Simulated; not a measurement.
## Ta$_{3}$O: single-point calculation

The run: single-point calculation of Ta$_{3}$O (Pm-3m, 4 atoms in the cell). Method and program: DFT, PBE, paw_fr, spin-orbit coupling.

The structure was made by swapping elements on the sites of another compound; it need not be a known phase. The run did not end well. Figures and captions count atoms from 1; the log counts them from 0 in places.

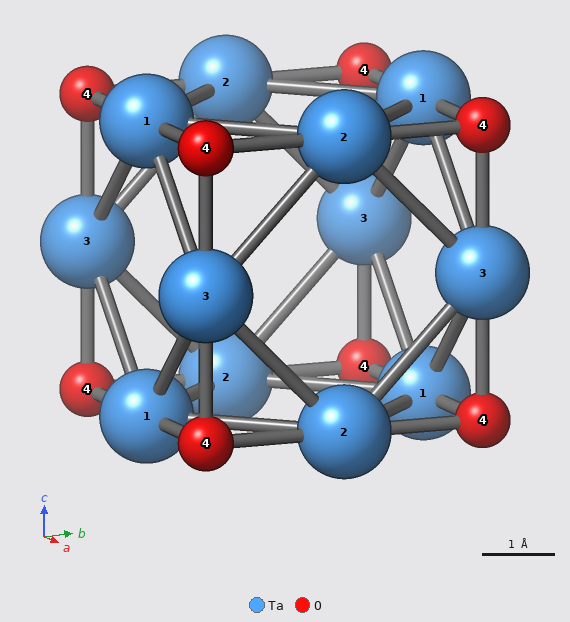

Figure 1. The structure as given in the input (ball-and-stick view of the cell of the calculation, seen slightly off an axis; atoms are numbered from 1 in the order of the input). Near neighbours in the crystal (not all of them lie inside the picture): Ta has 2 O at 2.10 Å and 8 Ta at 2.96 Å; O has 6 Ta at 2.10 Å.

Outcome

| quantity | value |
| --- | --- |
| outcome | stopped at the time limit |
| space group (tolerance 0.01 Å) | Pm-3m (221) |
| hardware | 1 thread of Intel Xeon (Granite Rapids), 192 GiB of memory available, shared host |
| wall time | 55 s |
| peak memory | 0.67 GiB |

What went wrong

Settings chosen away from the usual ones: hamiltonian.pseudopotentials set to {"kind": "paw_fr"}; magnetization set to {"noncollinear": true, "spin_orbit": true}; scf.initial_density.chi_scale set to 0.1; scf.eigensolver.kind set to davidson; basis.precision set to f64. The run was cut off by its time limit, so the output is incomplete.

Input
```yaml
crystal:
  lattice:
    - [4.1921935812, 0.0, 0.0]
    - [0.0, 4.1921935812, 0.0]
    - [0.0, 0.0, 4.1921935812]
  atoms:
    - { symbol: Ta, position: [0.5, 0.0, 0.0] }
    - { symbol: Ta, position: [0.0, 0.5, 0.0] }
    - { symbol: Ta, position: [0.0, 0.0, 0.5] }
    - { symbol: O, position: [0.0, 0.0, 0.0] }
basis:
  ecutwfc: 420
  precision: f64
kpoints:
  mp_grid: { grid: [12, 12, 12] }
hamiltonian:
  xc: pbe
  pseudopotentials: { kind: paw_fr }
scf:
  occupations: { method: gaussian, width: 0.1 }
  initial_density: { chi_scale: 0.1 }
  eigensolver: { kind: davidson }
output:
  forces: true
  eigenvalues: true
  stress: true
magnetization:
  noncollinear: true
  spin_orbit: true
```

Launched with:
```bash
dft run input.yaml --threads 1 --pin off --max-ram 2560MiB --backend cpu --events-out ev --progress --plain --runs-dir out
```

Output
```
Engine: dft, x86_64-unknown-linux-gnu
Pseudopotentials: kind: paw_fr
Pseudopotential: Ta, paw_fr, valence charge 13, recommended cutoff 420 eV (normal), Ta.paw#standard-fr
Pseudopotential: O, paw_fr, valence charge 6, recommended cutoff 420 eV (normal), O.paw#standard-fr
Functional definition: PBE
  parameter kappa = 0.804
  parameter beta = 0.06672455060314922
  exchange = pbe_x(kappa = kappa, mu = beta*pi^2/3)
  correlation = pbe_c(beta = beta)
non-collinear run that drives no moment, with spin-orbit: no starting moment large enough to seed its density (crystal.atoms[].spin), no starting occupations that ask for one, no magnetisation constraint and no magnetic field, so the semilocal B_xc is pinned to zero
Crystal: 4 atoms, lattice volume = 73.676 Å³
Basis set: ecut = 420 eV, 1419 PW (Γ), exchange–correlation on 60×60×60 points (8 copies of the dense FFT grid, shifted against one another)
Bands: 54, of which v1, the nominal top of the filled ones, is band 45 counted from 1 (44 counted from 0)
Symmetry: 48 space group operations + 48 with time reversal
Magnetic group: BNS 221.93 (UNI 1595), of the structure as read, at distance tolerance 4.2e-5 Å
k-points: 84 of 1728
Projection manifold: j_resolved (fully-relativistic pseudo-atomic orbitals)
Non-local potential: Ta, projectors of the file, l = 0: 3, l = 1: 4, l = 2: 4, l = 3: 2
Non-local potential: O, projectors of the file, l = 0: 2, l = 1: 4, l = 2: 2
PAW form: soft (Blöchl's): semilocal exchange-correlation on the pseudo side does not see the compensation charge
PAW one-centre angular grid: Ta, 590 points (default); XC on 64 Gauss nodes
PAW one-centre angular grid: O, 110 points (default); XC on 64 Gauss nodes
Initial density: superposition of atomic densities (chi_scale 0.1, normalization cell, long waves kept (reshape's long-wave potential 0.01 eV rms))
Initial wavefunctions: pseudopotential atomic-orbital guess
Functional: x = pbe(κ = 0.804, μ = 0.2195149727645171), c = pbe(β = 0.06672455060314922)
SCF iter   1: F=—  HF=-30431.000655 eV  |F-HF|=—  |Δ(HF+E_count)|=         —  Δρ=1.04e-1  dr2=1.01e1  dr2_m=0.00e0 (ungated)  ethr=1.00e-1  |M|=0.00e0 ∫|m|=0.00e0 μB  |m|>n=0.0e0 m-floor=0.0e0 τ_xc=0.0e0  β_m=0.30  ⟨swp⟩=3.2  Hψ=16580  notcnv=0
preconditioner: auto → Kerker (q_TF=auto, 2.513 Å⁻¹)  [metal: Δε(μ)=0.005 eV  Ē_g=5.874 eV  σ=0.100 eV  W_gap=0.03  n_scr=18 (ndim 8)  ℏωp=19.5 eV  f_vac=0.000  D(μ)=3.80/eV (n_scr^D=32)]
spin=Noncollinear: Kerker preconditioning applied to the charge; magnetization (m_x, m_y, m_z) channels mix plain (no charge-response kernel on spin).
SCF iter   2: F=—  HF=-30429.378263 eV  |F-HF|=—  |Δ(HF+E_count)|=    1.62e0  Δρ=4.35e-2  dr2=2.62e0  dr2_m=0.00e0 (ungated)  ethr=2.23e-2  |M|=0.00e0 ∫|m|=0.00e0 μB  |m|>n=0.0e0 m-floor=0.0e0 τ_xc=0.0e0  β_m=0.41  ⟨swp⟩=3.0  Hψ=9660  notcnv=0
SCF iter   3: F=—  HF=-30428.967801 eV  |F-HF|=—  |Δ(HF+E_count)|=   4.10e-1  Δρ=2.07e-2  dr2=4.91e-1  dr2_m=0.00e0 (ungated)  ethr=5.83e-3  |M|=0.00e0 ∫|m|=0.00e0 μB  |m|>n=0.0e0 m-floor=0.0e0 τ_xc=0.0e0  β_m=0.71  ⟨swp⟩=4.5  Hψ=10740  notcnv=0  defer=10
iter 4 solved again at ethr=6.52e-5 eV; its pass at ethr=1.09e-3 eV (dr2=2.93e-2 eV) is discarded
SCF iter   4: F=—  HF=-30428.835324 eV  |F-HF|=—  |Δ(HF+E_count)|=   1.32e-1  Δρ=7.34e-3  dr2=2.98e-2  dr2_m=0.00e0 (ungated)  ethr=6.52e-5  |M|=0.00e0 ∫|m|=0.00e0 μB  |m|>n=0.0e0 m-floor=0.0e0 τ_xc=0.0e0  β_m=0.76  ⟨swp⟩=3.0  Hψ=21570  notcnv=0  defer=28
SCF iter   5: F=—  HF=-30428.828748 eV  |F-HF|=—  |Δ(HF+E_count)|=   6.58e-3  Δρ=1.68e-3  dr2=2.75e-3  dr2_m=0.00e0 (ungated)  ethr=6.52e-5  |M|=0.00e0 ∫|m|=0.00e0 μB  |m|>n=0.0e0 m-floor=0.0e0 τ_xc=0.0e0  β_m=0.88  ⟨swp⟩=4.1  Hψ=9954  notcnv=0  defer=18
SCF iter   6: F=—  HF=-30428.828526 eV  |F-HF|=—  |Δ(HF+E_count)|=   2.23e-4  Δρ=4.38e-4  dr2=2.47e-4  dr2_m=0.00e0 (ungated)  ethr=6.11e-6  |M|=0.00e0 ∫|m|=0.00e0 μB  |m|>n=0.0e0 m-floor=0.0e0 τ_xc=0.0e0  β_m=0.94  ⟨swp⟩=3.7  Hψ=9822  notcnv=0  defer=2
SCF iter   7: F=—  HF=-30428.828568 eV  |F-HF|=—  |Δ(HF+E_count)|=   4.19e-5  Δρ=1.73e-4  dr2=2.29e-5  dr2_m=0.00e0 (ungated)  ethr=5.49e-7  |M|=0.00e0 ∫|m|=0.00e0 μB  |m|>n=0.0e0 m-floor=0.0e0 τ_xc=0.0e0  β_m=0.97  ⟨swp⟩=3.9  Hψ=10332  notcnv=0  defer=2
SCF iter   8: F=—  HF=-30428.828577 eV  |F-HF|=—  |Δ(HF+E_count)|=   8.74e-6  Δρ=5.76e-5  dr2=3.51e-6  dr2_m=0.00e0 (ungated)  ethr=5.09e-8  |M|=0.00e0 ∫|m|=0.00e0 μB  |m|>n=0.0e0 m-floor=0.0e0 τ_xc=0.0e0  β_m=0.99  ⟨swp⟩=3.6  Hψ=10258  notcnv=0  defer=2
SCF iter   9: F=—  HF=-30428.828579 eV  |F-HF|=—  |Δ(HF+E_count)|=   2.40e-6  Δρ=1.39e-5  dr2=1.41e-7  dr2_m=0.00e0 (ungated)  ethr=7.81e-9  |M|=0.00e0 ∫|m|=0.00e0 μB  |m|>n=0.0e0 m-floor=0.0e0 τ_xc=0.0e0  β_m=0.99  ⟨swp⟩=3.6  Hψ=9700  notcnv=0
```

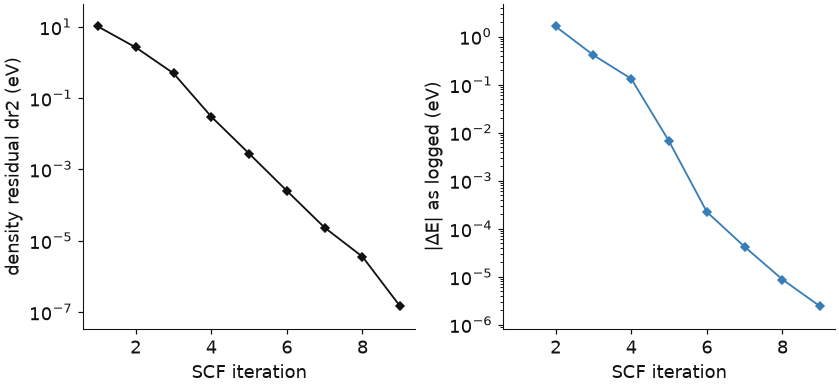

Figure 2. Convergence of the self-consistent field: density residual dr2 and size of the energy change against the SCF iteration. The run ended after 9 iterations.
